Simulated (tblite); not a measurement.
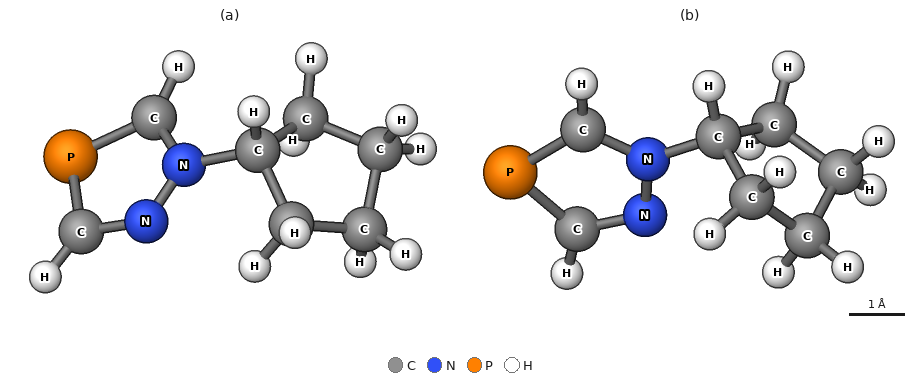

The structure of C7H11N2P before (left) and after (right) a relaxation, at one scale.

The picture is a ball-and-stick view, seen at a tilt.

Level of theory: tblite 0.8.0, GFN2-xTB geometry optimisation, gas phase. 

Q: Summarise the run.

A: The atom that moves furthest after the best rigid fit is an H atom (2.42 Å). Largest moves by element: H 2.42 Å, N 1.41 Å, C 1.27 Å, P 0.87 Å. Among the contacts that change: C–P 1.706 → 1.758 Å, N–N 1.272 → 1.318 Å, C–N 1.487 → 1.446 Å, C–H 1.126 → 1.089 Å. Bond angles that change, for instance: N–C–P 103.4° → 115.7°, C–P–C 95.5° → 85.4°, C–N–N 120.1° → 110.6°. Among other motions, torsion angles change about C–N by about 90°, C–C by about 35°, C–C by about 25°. The energy falls by 110.3 kJ/mol in 191 geometry steps.
